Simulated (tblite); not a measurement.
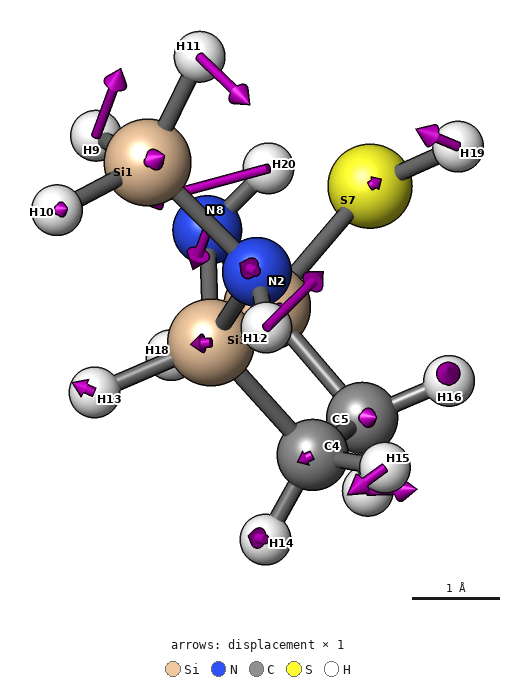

This is a relaxation of C₂H₁₂N₂SSi₃. The starting structure is drawn; purple arrows show the displacements, at their true length. The two geometries are superimposed by the best rigid fit.

A ball-and-stick model, seen from a free direction.

All numbers below come from tblite 0.8.0, GFN2-xTB geometry optimisation, gas phase. 

**Atoms of which element are displaced furthest, and by how much?**

Hydrogen: up to 1.75 Å, against 0.62 Å for nitrogen.

**What happened in the run?**

The largest move after the best rigid fit is that of an H atom, 1.75 Å. Largest moves by element: H 1.75 Å, N 0.62 Å, Si 0.34 Å, C 0.28 Å, S 0.17 Å. Near-neighbour distances that change, for instance: N–Si 1.813 → 1.732 Å, H–S 1.399 → 1.325 Å, N–Si 1.792 → 1.722 Å, C–Si 1.843 → 1.897 Å. Bond angles that change, for instance: Si–N–Si 105.0° → 127.6°, Si–N–Si 100.2° → 116.9°, Si–N–H 106.0° → 121.3°. Among other motions, torsion angles change about C–Si by about 25°, C–C by about 20°. The energy falls by 1.202 eV in 155 geometry steps. The run took 3.2 s on 1 thread of Arm Neoverse N1, on a shared host.
